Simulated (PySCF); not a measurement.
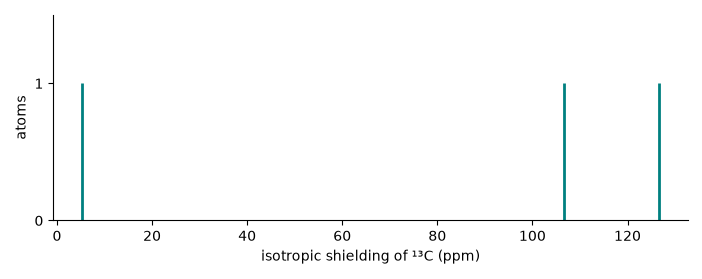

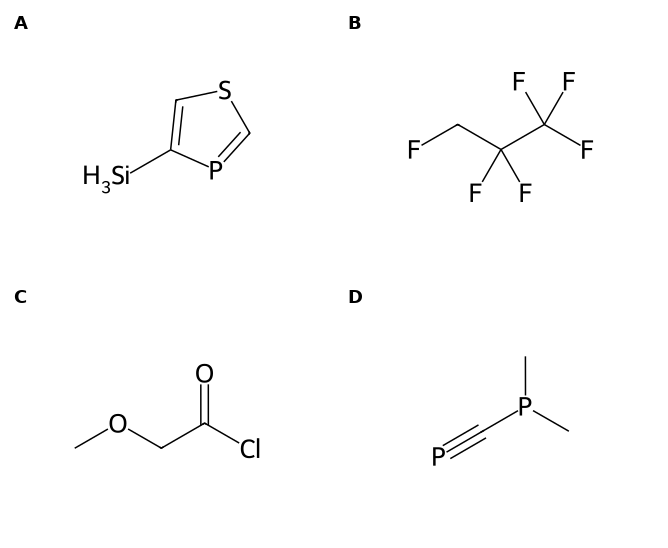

The sticks are computed shieldings of one of the molecules, for one fixed geometry (GFN2-xTB) with near-equal lines merged to their mean. Low shielding means a high chemical shift. Method: GIAO PBE0/pcSseg-1 NMR shielding, non-relativistic, gas phase (PySCF 2.14.0).

Which molecule gives this pattern?

C, `COCC(=O)Cl`. Its 3 C atoms give lines at 5.3, 106.6, 126.6 ppm.

The geometry is semi-empirical. Around P such bond lengths and angles can be off by a tenth of an ångström or more and by several degrees, and values that hang on the shape move with them.

Run times: 4 timed runs behind this (PBE0/pcSseg-1 NMR shielding; inputs of 11 atoms) took 31 to 43 s of wall time each, on one thread (processor not recorded).
